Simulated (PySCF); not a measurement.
# TlBr (SMILES [Br][Tl]) at 3 levels

Aim: a comparison of 3 runs (B2PLYP/def2-TZVPPD, wB97M-V/def2-TZVPPD, SCS-MP2/def2-TZVPPD) of TlBr. The job is set up through a Python script.

The results are computed with PySCF 2.14.0.

1 further run of the same task is left out (set aside as unsound or not needed).

## (1) The system as given

The species is TlBr (2 atoms), meant as a singlet with charge 0. As SMILES, `[Br][Tl]`. The bond length is the measured one.

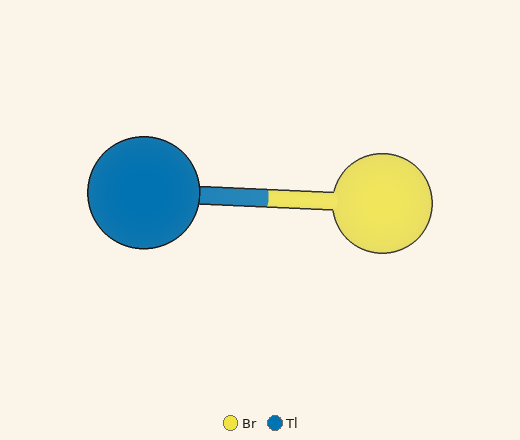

Viewed from a chosen angle; bromine yellow, thallium blue.

## (2) A single-point energy at B2PLYP/def2-TZVPPD (core potential) (run 1)

geometry.xyz reads:

```xyz
2

Br     0.000000     0.000000     0.000000
Tl     0.000000     0.000000     2.618191
```

calc.py reads:

```python
# TlBr
from pyscf import gto, dft, mp

mol = gto.Mole()
mol.atom = 'geometry.xyz'
mol.basis = 'def2-tzvppd'
mol.spin = 0
mol.verbose = 3
mol.ecp = {'Tl': 'def2-svp'}
mol.max_memory = 1860
mol.build()

ks = dft.RKS(mol, xc='0.53*HF + 0.47*B88, 0.73*LYP')
ks.conv_tol = 1e-10
ks.grids.level = 5
ks.kernel()
if not ks.converged:
    ks = ks.newton().run(ks.mo_coeff, ks.mo_occ)

pt = mp.MP2(ks, frozen=13).run()
e_final = ks.e_tot + 0.27 * pt.e_corr
print('PT2 part  %.8f' % (0.27 * pt.e_corr))
print('Final energy', e_final)
```

Launch:

```bash
$ OMP_NUM_THREADS=1 python calc.py
```

The program printed:

```text
converged SCF energy = -2745.94962994076
E(RMP2) = -2746.70423326075  E_corr = -0.754603319990895
E(SCS-RMP2) = -2746.63677472794  E_corr = -0.687144787179362
PT2 part  -0.20374290
Final energy -2746.1533728371587
```

Wall time 26 s (1 thread of Intel Xeon at 2.50GHz (Skylake/Cascade Lake), shared host); peak memory 0.58 GiB.

## (3) The energy at wB97M-V/def2-TZVPPD (core potential) (run 2)

input.py reads:

```python
from pyscf import gto, dft

mol = gto.Mole()
mol.atom = '''
Br   0.000000   0.000000   0.000000
Tl   0.000000   0.000000   2.618191
'''
mol.basis = 'def2-tzvppd'
mol.max_memory = 1860
mol.verbose = 3
mol.ecp = {'Tl': 'def2-svp'}
mol.build()

myscf = dft.RKS(mol)
myscf.xc = 'wb97m-v'
myscf.conv_tol = 1e-10
myscf.grids.level = 5
myscf.nlcgrids.level = 1
myscf.kernel()
if not myscf.converged:
    myscf = myscf.newton().run(myscf.mo_coeff, myscf.mo_occ)

energy = myscf.e_tot
print('Final energy', energy)
```

Launch:

```bash
$ OMP_NUM_THREADS=1 python input.py
```

The program printed:

```text
converged SCF energy = -2746.53398382519
Final energy -2746.533983825195
```

Wall time 2.1 min (1 thread of Intel Xeon at 2.50GHz (Skylake/Cascade Lake), shared host); peak memory 0.65 GiB.

## (4) A single-point energy at SCS-MP2/def2-TZVPPD (core potential) (run 3)

input.py reads:

```python
from pyscf import gto, scf, mp

mol = gto.Mole()
mol.atom = '''
Br     0.000000     0.000000     0.000000
Tl     0.000000     0.000000     4.947664
'''
mol.basis = 'def2-tzvppd'
mol.max_memory = 1860
mol.ecp = {'Tl': 'def2-svp'}
mol.verbose = 3
mol.unit = 'bohr'
mol.build()

mf = scf.RHF(mol)
mf.conv_tol = 1e-10
mf.kernel()
if not mf.converged:
    mf = mf.newton().run(mf.mo_coeff, mf.mo_occ)

pt = mp.MP2(mf, frozen=13).run()
e_final = mf.e_tot + 1.2 * pt.e_corr_os + pt.e_corr_ss / 3
print('Final energy', e_final)
```

Launch:

```bash
$ OMP_NUM_THREADS=1 python input.py
```

The program printed:

```text
converged SCF energy = -2744.02081470056
E(RMP2) = -2744.65861718427  E_corr = -0.637802483702731
E(SCS-RMP2) = -2744.60064247136  E_corr = -0.579827770795735
Final energy -2744.6006424713596
```

It took 9.6 s on 1 thread of Intel Xeon at 2.50GHz (Skylake/Cascade Lake), shared host; peak memory 0.34 GiB.

## (5) Overview of the runs

```csv
run,level,frozen core orbitals,nlc grid,energy (Eh),dipole moment (D) of the reference,HOMO energy (eV),LUMO energy (eV),wall time
1,B2PLYP/def2-TZVPPD (core potential),13,–,-2746.153373,4.60,-8.05,-1.04,26 s
2,wB97M-V/def2-TZVPPD (core potential),–,1,-2746.533984,4.55,-9.23,-0.39,2.1 min
3,SCS-MP2/def2-TZVPPD (core potential),13,–,-2744.600642,4.72,-9.38,0.36,9.6 s
```

## (6) What came out

| quantity | value |
| --- | --- |
| run 3: total energy | -2744.60064 Eh |
| run 3: dipole moment (Hartree–Fock density) | 4.72 D |
| run 3: HOMO energy (Hartree–Fock orbitals) | -9.38 eV |
| run 3: LUMO energy (Hartree–Fock orbitals) | 0.36 eV |
| run 3: HOMO–LUMO gap (Hartree–Fock orbitals) | 9.74 eV |
| run 3: correlation energy (13 core orbitals frozen) | -579.8 mEh |

**Reading.** Totals of different functionals can't be ranked against each other. All runs together took 2.7 min, the longest 2.1 min.
